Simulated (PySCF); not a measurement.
## Electronic structure of C₄H₁₀GeO in real space

The calculation's input:

```
{"job": {"kind": "uv", "xc": "CAM-B3LYP", "basis": "def2-SVPD", "nstates": 8, "ntriplets": 3}, "charge": 0, "multiplicity": 1}
C      2.882651     0.803298     0.398714
C      1.808666     0.682755     1.160806
Ge     0.779399    -0.974044     1.359829
O     -0.857982    -0.724051     0.775794
C     -1.217879    -0.238281    -0.499922
C     -2.674211     0.199302    -0.466240
H      3.282983    -0.039597    -0.143688
H      3.417334     1.735529     0.288939
H      1.433182     1.548915     1.693947
H      0.448802    -1.374540     2.764612
H      1.440716    -2.102153     0.589476
H     -0.580109     0.608555    -0.787319
H     -1.083801    -1.028838    -1.248879
H     -2.984584     0.537215    -1.451759
H     -3.300568    -0.634037    -0.158640
H     -2.802197     1.008915     0.247885
```

Launched as:

```sh
OMP_NUM_THREADS=1 python probes_run.py task.json out
```

Geometry: GFN2-xTB.

The calculation used CAM-B3LYP/def2-SVPD, SCF density, gas phase in PySCF 2.14.0.

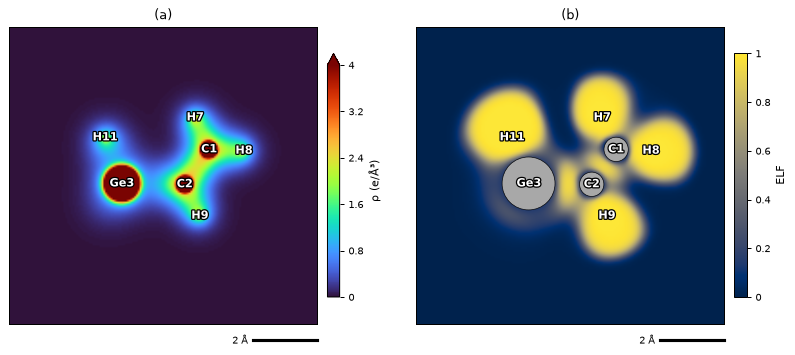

Figure 1. (a) electron density; (b) ELF on the plane of atoms Ge3, C2 and H9. Grey discs cover the atomic cores in the ELF map.

**What do the fields say about this system?**

The section cuts through C, Ge and H sites. C–C (1.32 Å): ρ is about 2.3 e/Å³ halfway; the ELF peaks at about 0.95 between the atoms; a multiple bond. C–Ge (1.96 Å): the density is about 0.89 e/Å³ at the midpoint; the ELF peaks at about 0.95 in the valence shell of C, 0.7 Å from its nucleus, and is about 0.70 at the midpoint. C–H (1.08 Å): ρ at the midpoint is about 2 e/Å³; the ELF climbs to about 1 towards the hydrogen, as it does in any bond to H: a covalent bond by its length. Ge–H (1.52 Å): the density is about 1.1 e/Å³ at the midpoint; the ELF climbs to about 1 towards the hydrogen.

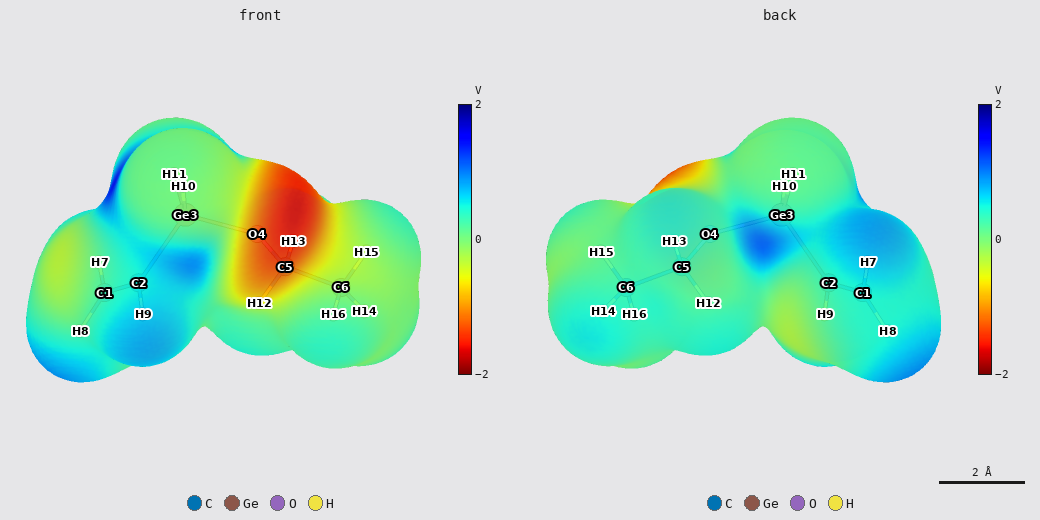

Figure 2. The electrostatic potential painted on the density surface at 0.002 e/bohr³, seen from the front and from behind; red is negative and blue positive.

**Where is the surface potential most negative and most positive?**

The most negative region (about −1.6 V) lies over O4, the most positive (about +1.3 V) over Ge3. O4 is a likely acceptor of a hydrogen bond.

**What dipole moment does the calculation give?**

Its dipole moment is 1.69 D.

Time and hardware: the TDDFT CAM-B3LYP/def2-SVPD run behind this (16 atoms in its input) took 1.9 min (wall time) on one thread of Arm Neoverse N1, with a peak memory of 0.98 GiB. The host was shared with other jobs.
